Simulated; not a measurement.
# Geometry relaxation of HF

System: HF.
Method: RKS PBE0-D4/aug-cc-pVTZ.

Figures and captions count atoms from 1; the log counts them from 0 in places.

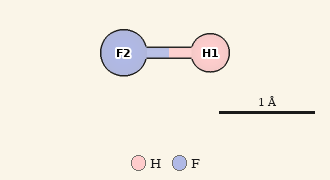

**Figure 1.** The input geometry (ball-and-stick view, seen on its broad side; atoms are numbered from 1 in the order of the input).

### Input file
```yaml
crystal:
  periodic: [false, false, false]
  atoms:
    - { symbol: H, position_ang: [0.0, 0.0, 0.0] }
    - { symbol: F, position_ang: [0.91, 0.0, 0.0] }
basis:
  gaussian: { orbitals: aug-cc-pVTZ }
hamiltonian:
  xc: pbe0
  dispersion: d4
output:
  forces: true
relax:
  f_tol: 0.003
  max_steps: 120
```

Run on 1 thread of Arm Neoverse V1, 24 GiB of memory available, shared host.

Command:
```bash
dft run input.yaml --threads 1 --pin off --max-ram 2560MiB --backend cpu --events-out ev --progress --plain --runs-dir out
```

### The program's output
```
The last accepted step is kept in [file] (removed where the run ends without a failure and the disk answers)
Engine: dft, aarch64-unknown-linux-gnu
Functional definition: PBE0
  parameter a = 0.25
  parameter kappa = 0.804
  parameter beta = 0.06672455060314922
  exchange = (1 - a)*pbe_x(kappa = kappa, mu = beta*pi^2/3) + a*exact_x
  correlation = pbe_c(beta = beta)
275 factors; their error is unknown
mean field evaluation 1: about -2730.3592 eV, gradient 3.2e1 eV
mean field evaluation 2: about -2728.6538 eV, gradient 4.9e1 eV
mean field evaluation 4: about -2731.7730 eV, gradient 1.3e-1 eV
mean field evaluation 8: about -2731.7740 eV, gradient 8.5e-3 eV
mean field -2731.77398932 eV, -100.3908424445 hartree, gradient 7.7e-5 eV, S^2 0.000000; 0 other end points of the search recorded, 0 dependent functions left out
the calculation of the forces begins
reference -2731.77401319 eV, -100.3908433219 hartree; 5, 5 occupied and 64, 64 virtual orbitals, 275 factors
relax step   1: F+E_penalty+E_count = -2731.77549931 eV  Δ(F+E_penalty+E_count) = +0.000e0 eV  max|allowed force component| = 6.075e-1 eV/Å  Δτ_max = 0.0000 Å  (22 SCF iters, accepted)
these checks for a lower state are left out or cut short: starts, cluster_reference, orbital_swaps, neighbouring_geometries, increment
275 factors; their error is unknown
mean field evaluation 16: about -2731.7759 eV, gradient 4.7e-4 eV
mean field -2731.77679151 eV, -100.3909454232 hartree, gradient 7.6e-6 eV, S^2 0.000000; 0 other end points of the search recorded, 0 dependent functions left out
the calculation of the forces begins
reference -2731.77681538 eV, -100.3909463002 hartree; 5, 5 occupied and 64, 64 virtual orbitals, 275 factors
relax step   2: F+E_penalty+E_count = -2731.77830407 eV  Δ(F+E_penalty+E_count) = -2.805e-3 eV  max|allowed force component| = 1.142e-1 eV/Å  Δτ_max = 0.0039 Å  (26 SCF iters, accepted)
these checks for a lower state are left out or cut short: starts, cluster_reference, orbital_swaps, neighbouring_geometries, increment
275 factors; their error is unknown
mean field -2731.77689770 eV, -100.3909493255 hartree, gradient 7.5e-6 eV, S^2 0.000000; 0 other end points of the search recorded, 0 dependent functions left out
the calculation of the forces begins
reference -2731.77692156 eV, -100.3909502025 hartree; 5, 5 occupied and 64, 64 virtual orbitals, 275 factors
relax step   3: F+E_penalty+E_count = -2731.77841086 eV  Δ(F+E_penalty+E_count) = -1.068e-4 eV  max|allowed force component| = 2.781e-3 eV/Å  Δτ_max = 0.0009 Å  (26 SCF iters, accepted)
275 factors; their error is unknown
mean field evaluation 32: about -2731.7769 eV, gradient 2.1e-5 eV
```

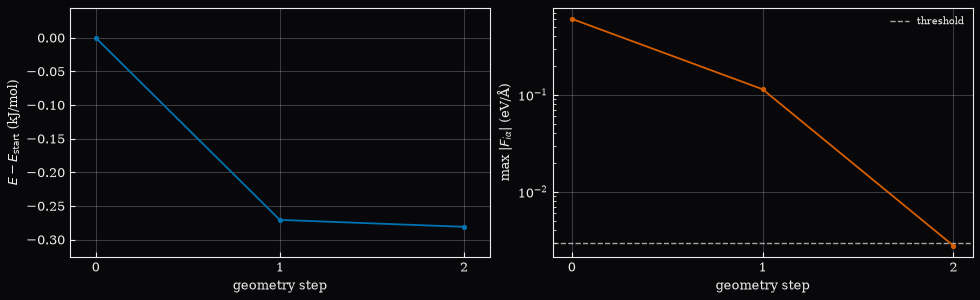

**Figure 2.** Progress of the relaxation, step by step (the first geometry is step 0 here and step 1 in the log). The energy falls by 0.28 kJ/mol in 2 geometry steps. The largest force component goes from 0.61 to 0.0028 eV/Å. The largest moves after the best rigid fit, 0.005 Å, are those of H1 and F2. By element the largest moves are H 0.005 Å, F 0.005 Å. Among the contacts that change: H1–F2 0.910 → 0.920 Å. (Atoms are counted from 1 in the order of the input.)

```
mean field -2731.77689770 eV, -100.3909493255 hartree, gradient 2.1e-5 eV, S^2 0.000000; 1 other end points of the search recorded, 0 dependent functions left out
the calculation of the forces begins
reference -2731.77692156 eV, -100.3909502025 hartree; 5, 5 occupied and 64, 64 virtual orbitals, 275 factors
Total energy: -2731.77843472 eV, -100.3910058101 hartree
Atom 0 at    -0.004826     0.000000     0.000000 Å, force    -0.002781    -0.000000     0.000000 eV/Å
Atom 1 at     0.914826    -0.000000    -0.000000 Å, force     0.002781     0.000000    -0.000000 eV/Å
Dipole moment:    -0.376396    -0.000000    -0.000000 e Å
```

### Trajectory as extended XYZ (Å, eV, eV/Å), 3 frames, from step=1 to step=3
```
2
Properties=species:S:1:pos:R:3:forces:R:3 step=1 energy=-2731.77550
H     0.0000    0.0000    0.0000   -0.6075   0.0000   0.0000
F     0.9100    0.0000    0.0000    0.6075   0.0000   0.0000
2
Properties=species:S:1:pos:R:3:forces:R:3 step=2 energy=-2731.77830
H    -0.0039    0.0000    0.0000   -0.1142   0.0000   0.0000
F     0.9139    0.0000    0.0000    0.1142   0.0000   0.0000
2
Properties=species:S:1:pos:R:3:forces:R:3 step=3 energy=-2731.77841
H    -0.0048    0.0000    0.0000   -0.0028   0.0000   0.0000
F     0.9148    0.0000    0.0000    0.0028   0.0000   0.0000
```

### Summary

| quantity | value |
| --- | --- |
| outcome | converged |
| total energy | −2731.7784 eV |
| mean-field energy | −2731.7769 eV |
| largest force (length of the vector) at the end | 0.003 eV/Å |
| wall time | 1.6 s |
| peak memory | 0.09 GiB |
